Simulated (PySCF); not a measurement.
## Electronic structure of C$_{4}$H$_{12}$OSi$_{2}$ in real space

```yaml
atoms:
  - { symbol: C, position_ang: [3.4499, -0.4066, -0.9482] }
  - { symbol: Si, position_ang: [2.0090, -0.7105, 0.2552] }
  - { symbol: C, position_ang: [0.5322, 0.3933, -0.2317] }
  - { symbol: O, position_ang: [-0.4909, 0.0926, 0.6946] }
  - { symbol: C, position_ang: [-1.6876, 0.7685, 0.4365] }
  - { symbol: C, position_ang: [-2.9232, 0.1266, 1.0571] }
  - { symbol: Si, position_ang: [-2.9003, 0.0314, -0.8242] }
  - { symbol: H, position_ang: [3.1801, -0.6495, -1.9724] }
  - { symbol: H, position_ang: [3.7776, 0.6293, -0.9317] }
  - { symbol: H, position_ang: [4.3033, -1.0219, -0.6822] }
  - { symbol: H, position_ang: [1.5761, -2.1107, 0.1829] }
  - { symbol: H, position_ang: [2.4153, -0.3765, 1.6245] }
  - { symbol: H, position_ang: [0.1714, 0.1944, -1.2536] }
  - { symbol: H, position_ang: [0.7721, 1.4659, -0.1900] }
  - { symbol: H, position_ang: [-1.5886, 1.8503, 0.5529] }
  - { symbol: H, position_ang: [-2.7094, -0.7611, 1.6353] }
  - { symbol: H, position_ang: [-3.5914, 0.7979, 1.5781] }
  - { symbol: H, position_ang: [-3.7608, 0.9390, -1.5602] }
  - { symbol: H, position_ang: [-2.5447, -1.2430, -1.4149] }
```

Geometry: GFN2-xTB.

Computed with PBE0/pcSseg-1, SCF density, gas phase, non-relativistic in PySCF 2.14.0.

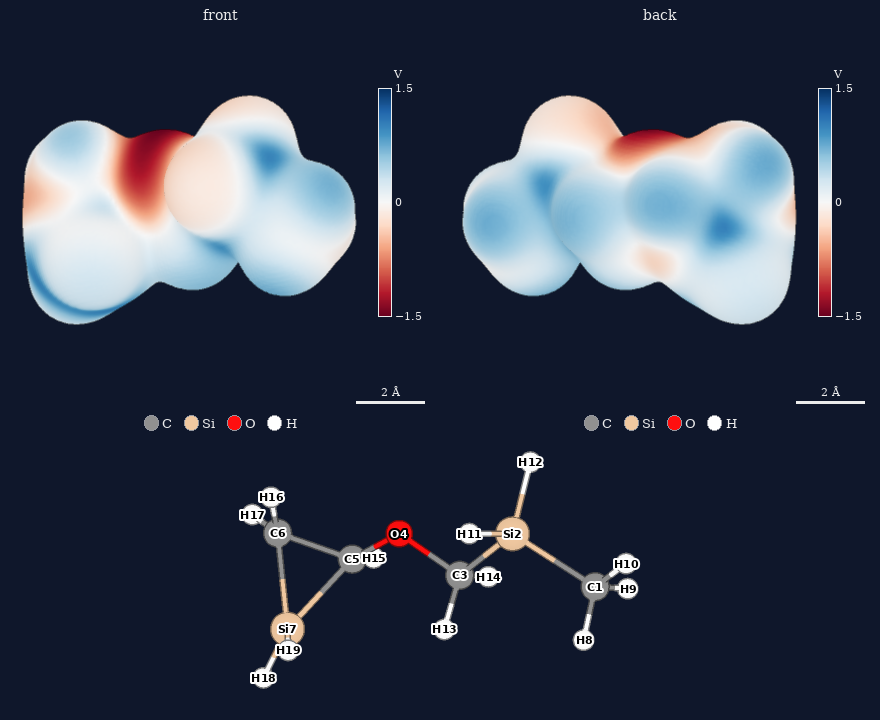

Figure 1. The molecular electrostatic potential painted on the density surface at 0.002 e/bohr³, seen from the front and from behind; red is negative and blue positive. The bare structure is drawn below in the same view.

> Where is the surface potential most negative and most positive?

The most negative region (about −1.4 V) lies over O4, the most positive (about +1.0 V) over Si2 and Si7. O4 is a likely acceptor of a hydrogen bond.

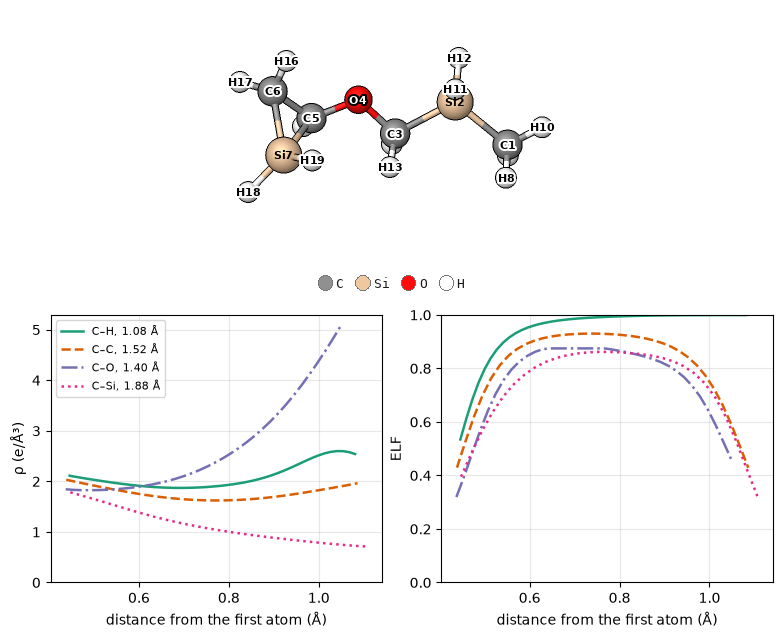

Figure 2. Total electron density and electron localisation function along straight lines between neighbouring atoms. The curves leave out the atomic cores. The structure is drawn too.

> What kind of bonding do the profiles show?

C–H (1.08 Å): ρ is about 2 e/Å³ halfway; the ELF climbs to about 1 towards the hydrogen, as it does in any bond to H (a covalent bond by its length).
C–C (1.52 Å): ρ is about 1.6 e/Å³ halfway; the ELF peaks at about 0.95 between the atoms (localised, covalent bonding).
C–O (1.40 Å): the density is about 2.1 e/Å³ at the midpoint, with its minimum of 1.8 e/Å³ about 0.5 Å from C; the ELF peaks at about 0.85 between the atoms; a shared but strongly polarised pair.
C–Si (1.88 Å): the density is about 0.84 e/Å³ at the midpoint; the ELF peaks at about 0.85 between the atoms, as expected for a covalent bond.

Run time: the PBE0/pcSseg-1 NMR shielding run behind this (19 atoms in its input) needed 43 s of wall time on one thread of Arm Neoverse V1, with a peak memory of 0.82 GiB. The host was shared with other jobs.
